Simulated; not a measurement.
System: Bh⁺ (Z = 107, 106 electrons), configuration [Rn] 5f14 6d4 7s1 7p1 (high spin). Computed with the in-house radial solver: scalar-relativistic Kohn-Sham, PBE, spin-polarised, spherical densities, finite nucleus.

Wanted: the screened charge −r V(r) of the Kohn-Sham potential of spin up.

Close to the nucleus it reaches 107, near the nuclear charge 107; inside the finite nucleus, left of the plot, it would fall to zero. It falls through 54, midway between the nuclear and the ionic charge, at r = 0.14 bohr, and stands at 1.07 at the end of the plot (r = 12 bohr); the net charge is +1. The exact potential would level off one unit above the net charge.

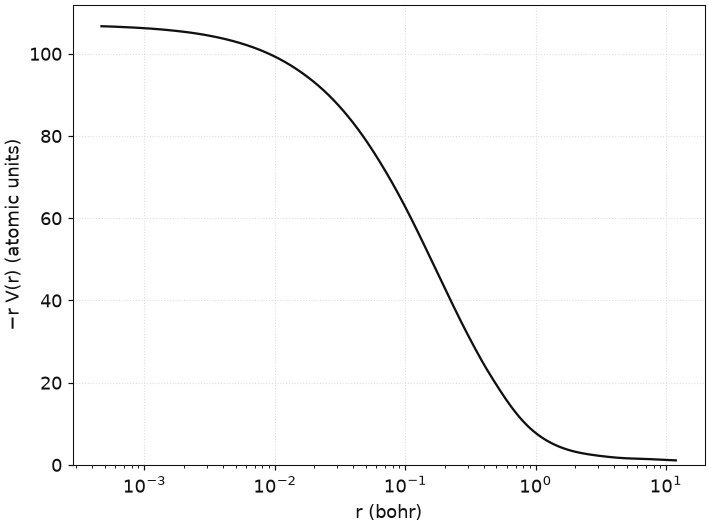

The run behind this took 0.47 s of wall time on one thread of Arm Neoverse N1. The host was shared, so the time is rough.
